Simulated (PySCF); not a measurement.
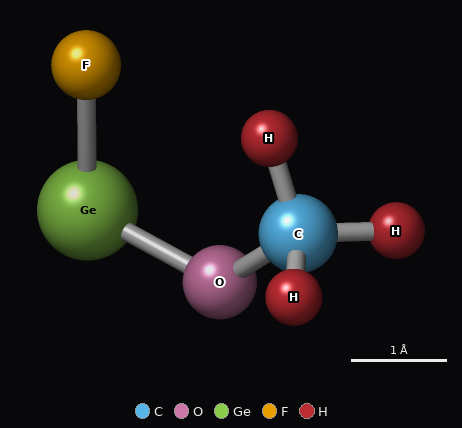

**Figure 1.** The structure (ball-and-stick view, seen at a tilt). Sticks mark near contacts. Bond lengths as drawn: C–H 1.09 Å, C–O 1.41 Å, F–Ge 1.77 Å and Ge–O 1.76 Å.

Run report: CH$_{3}$FGeO, energy and gradient calculation

The run: energy and gradient calculation of CH$_{3}$FGeO. Method and program: PBE0/def2-SVP, RKS (PySCF 2.14.0).

The geometry comes from this level: PBE0-D4/def2-TZVP.

Input (job.py):
```python
import pyscf.grad
from pyscf import gto, dft

mol = gto.M(
    atom=[
    ('C', (-0.504800, 0.491500, 0.394900)),
    ('O', (0.412400, 0.624200, -0.671900)),
    ('Ge', (1.441700, -0.610700, -1.398400)),
    ('F', (0.967400, -1.990600, -0.400200)),
    ('H', (-0.548500, -0.532200, 0.773800)),
    ('H', (-0.208000, 1.161100, 1.206600)),
    ('H', (-1.498700, 0.788500, 0.049700)),
],
    charge=0,
    verbose=3,
    basis='def2-svp',
    spin=0,
    max_memory=1860,
)

ks = dft.RKS(mol, xc='pbe0')
ks.conv_tol = 1e-10
ks.grids.level = 5
ks.kernel()
if not ks.converged:
    ks = ks.newton().run(ks.mo_coeff, ks.mo_occ)

e_final = ks.e_tot
print('E = %.10f Eh' % e_final)
grad = ks.Gradients().kernel()
ks.analyze()
```

Hardware: 1 thread of Intel Xeon @ 2.70GHz, 189 GiB of memory available, shared host.

Launch command:
```bash
OMP_NUM_THREADS=1 python job.py
```

Output:
```
converged SCF energy = -2291.1175258273
E = -2291.1175258273 Eh
--------------- RKS gradients ---------------
         x                y                z
0 C    -0.0060174038    -0.0014144399     0.0072020018
1 O     0.0032546264     0.0001299527    -0.0036749688
2 Ge    -0.0030494399     0.0012161599     0.0029849965
3 F     0.0010218637    -0.0003762370    -0.0010202192
4 H     0.0000091183     0.0057213523    -0.0018926713
5 H    -0.0008383064    -0.0035735860    -0.0046976133
6 H     0.0056061631    -0.0017074813     0.0010890225
----------------------------------------------
**** MO energy ****
MO #1   energy= -399.084114120559  occ= 2
MO #2   energy= -49.9241099416491  occ= 2
MO #3   energy= -44.419314074229   occ= 2
MO #4   energy= -44.417857345373   occ= 2
MO #5   energy= -44.4166478710305  occ= 2
MO #6   energy= -24.7297574469476  occ= 2
MO #7   energy= -19.2207989808547  occ= 2
MO #8   energy= -10.2789127092634  occ= 2
MO #9   energy= -6.3112380764807   occ= 2
MO #10  energy= -4.47091315584253  occ= 2
MO #11  energy= -4.46740568308952  occ= 2
MO #12  energy= -4.46271100428927  occ= 2
MO #13  energy= -1.27365927369507  occ= 2
MO #14  energy= -1.26797738273944  occ= 2
MO #15  energy= -1.26498766470754  occ= 2
MO #16  energy= -1.26099023783922  occ= 2
MO #17  energy= -1.2579229497012   occ= 2
MO #18  energy= -1.13266200594677  occ= 2
MO #19  energy= -1.01796514409056  occ= 2
MO #20  energy= -0.698623041904038 occ= 2
MO #21  energy= -0.547788750657204 occ= 2
MO #22  energy= -0.470851284289082 occ= 2
MO #23  energy= -0.464885645977634 occ= 2
MO #24  energy= -0.464660481391926 occ= 2
MO #25  energy= -0.407993313935164 occ= 2
MO #26  energy= -0.397763550823385 occ= 2
MO #27  energy= -0.33002967930156  occ= 2
MO #28  energy= -0.312736288208496 occ= 2
MO #29  energy= -0.297128044675613 occ= 2
MO #30  energy= -0.0658688767095583 occ= 0
MO #31  energy= 0.0267343685509744 occ= 0
MO #32  energy= 0.0622168865116435 occ= 0
MO #33  energy= 0.0997459211604963 occ= 0
MO #34  energy= 0.148039298527867  occ= 0
MO #35  energy= 0.158377798846992  occ= 0
MO #36  energy= 0.184177171735446  occ= 0
MO #37  energy= 0.198612865063148  occ= 0
MO #38  energy= 0.339169346426393  occ= 0
MO #39  energy= 0.372759840240122  occ= 0
MO #40  energy= 0.403338891744197  occ= 0
MO #41  energy= 0.40350583941163   occ= 0
MO #42  energy= 0.44216904135626   occ= 0
MO #43  energy= 0.445724789010132  occ= 0
MO #44  energy= 0.481896072143255  occ= 0
MO #45  energy= 0.521645684121869  occ= 0
MO #46  energy= 0.536141290960201  occ= 0
MO #47  energy= 0.617221362049347  occ= 0
MO #48  energy= 0.656550869321899  occ= 0
MO #49  energy= 0.667916236611402  occ= 0
MO #50  energy= 0.682195158566828  occ= 0
MO #51  energy= 0.715889173183983  occ= 0
MO #52  energy= 0.818176170818146  occ= 0
MO #53  energy= 0.999162255032235  occ= 0
MO #54  energy= 1.04932733527893   occ= 0
MO #55  energy= 1.20371539594334   occ= 0
MO #56  energy= 1.28564220250209   occ= 0
MO #57  energy= 1.29503693933183   occ= 0
MO #58  energy= 1.32015316789291   occ= 0
MO #59  energy= 1.33655095830781   occ= 0
MO #60  energy= 1.48869900564228   occ= 0
MO #61  energy= 1.511429993331     occ= 0
MO #62  energy= 1.53239037670773   occ= 0
MO #63  energy= 1.72180262636745   occ= 0
MO #64  energy= 1.72803652963389   occ= 0
MO #65  energy= 1.75994878167925   occ= 0
MO #66  energy= 1.81125914288435   occ= 0
MO #67  energy= 1.87953543976222   occ= 0
MO #68  energy= 1.96093232611953   occ= 0
MO #69  energy= 2.20444536652933   occ= 0
MO #70  energy= 2.31958947710257   occ= 0
MO #71  energy= 2.32130693415472   occ= 0
MO #72  energy= 2.34214575131965   occ= 0
MO #73  energy= 2.36547541239357   occ= 0
MO #74  energy= 2.39319843847635   occ= 0
MO #75  energy= 2.4104060171271    occ= 0
MO #76  energy= 2.49493161736506   occ= 0
MO #77  energy= 2.6554120484574    occ= 0
MO #78  energy= 2.68974737332958   occ= 0
MO #79  energy= 2.81347634866144   occ= 0
MO #80  energy= 2.87823911647536   occ= 0
MO #81  energy= 2.88085082103079   occ= 0
MO #82  energy= 3.02061830572231   occ= 0
MO #83  energy= 3.12228921794201   occ= 0
MO #84  energy= 3.12754285497417   occ= 0
MO #85  energy= 3.15378364013878   occ= 0
MO #86  energy= 3.1737469825369    occ= 0
MO #87  energy= 3.22146048022586   occ= 0
MO #88  energy= 3.34276192990683   occ= 0
MO #89  energy= 3.461686050104     occ= 0
 ** Mulliken atomic charges  **
charge of    0C =     -0.08703
charge of    1O =     -0.52973
charge of    2Ge =      0.77749
charge of    3F =     -0.47174
charge of    4H =      0.09986
charge of    5H =      0.10550
charge of    6H =      0.10564
Dipole moment(X, Y, Z, Debye): -0.16912,  0.72159, -0.05695
```

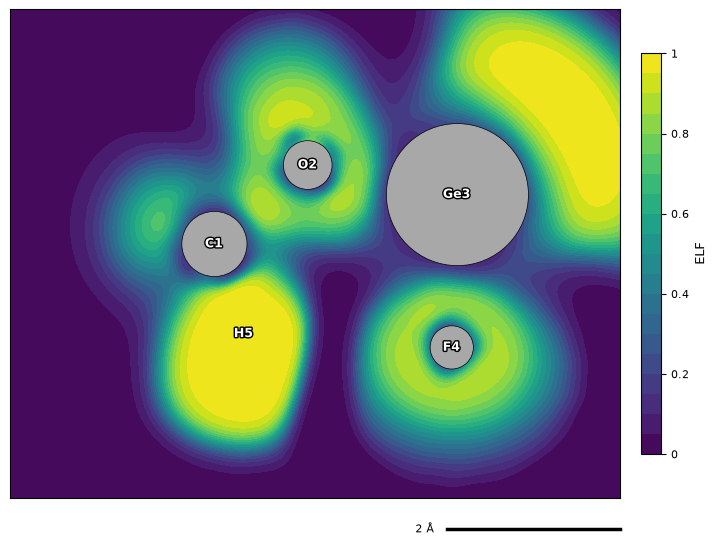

**Figure 2.** Electron localisation function on the plane of atoms O2, Ge3 and F4. Grey discs, where drawn, cover atomic cores. The plane passes through C, O, Ge, F and H nuclei. C–O (1.41 Å): the ELF peaks at about 0.90 between the atoms (a shared but strongly polarised pair). Ge–O (1.76 Å): the ELF peaks at about 0.85 in the valence shell of O, 0.6 Å from its nucleus, and is about 0.30 at the midpoint. Ge–F (1.77 Å): the ELF peaks at about 0.80 in the valence shell of F, 0.5 Å from its nucleus, and is about 0.20 at the midpoint. C–H (1.09 Å): the ELF climbs to about 1 towards the hydrogen, as it does in any bond to H (a covalent bond by its length).

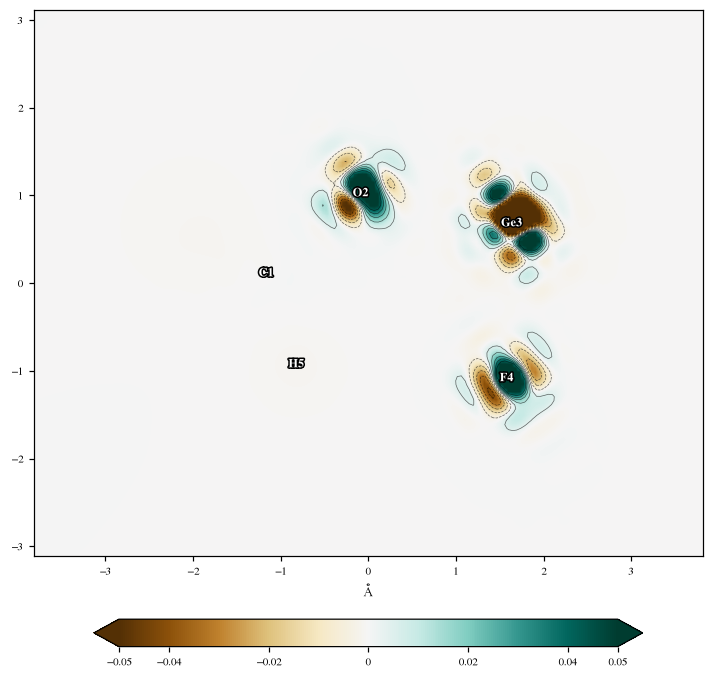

**Figure 3.** The LUMO on the plane of atoms O2, Ge3 and F4 (values in Å⁻³ᐟ²; the overall sign is arbitrary). Its weight (Hirshfeld) is mainly on Ge3 (80 %) and O2 (10 %). Its energy is −1.79 eV.

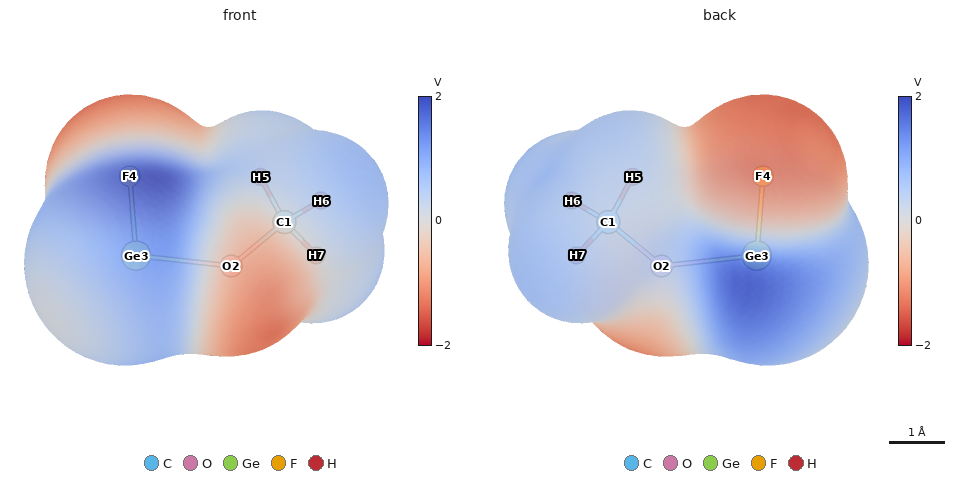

**Figure 4.** The electrostatic potential painted on the density surface at 0.002 e/bohr³, seen at a tilt and from behind; red is negative and blue positive.

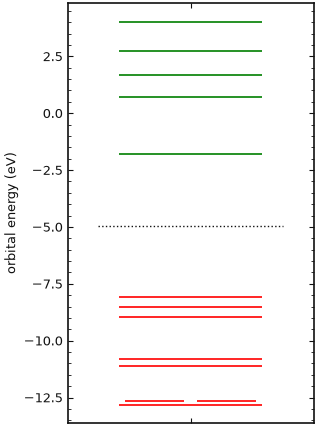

**Figure 5.** Orbital energies near the frontier; the dotted line parts filled from empty levels, and levels within 0.02 eV of each other stand side by side. Highest filled −8.09 eV, lowest empty −1.79 eV, 6.30 eV apart.

Summary:

```json
{"quantity": "outcome", "value": "converged"}
{"quantity": "total energy", "value": "−2291.117526 hartree"}
{"quantity": "basis functions", "value": "89"}
{"quantity": "largest force", "value": "0.488 eV/Å"}
{"quantity": "HOMO", "value": "−8.09 eV"}
{"quantity": "LUMO", "value": "−1.79 eV"}
{"quantity": "dipole moment", "value": "0.74 D"}
{"quantity": "wall time", "value": "45 s"}
{"quantity": "peak memory", "value": "0.87 GiB"}
```
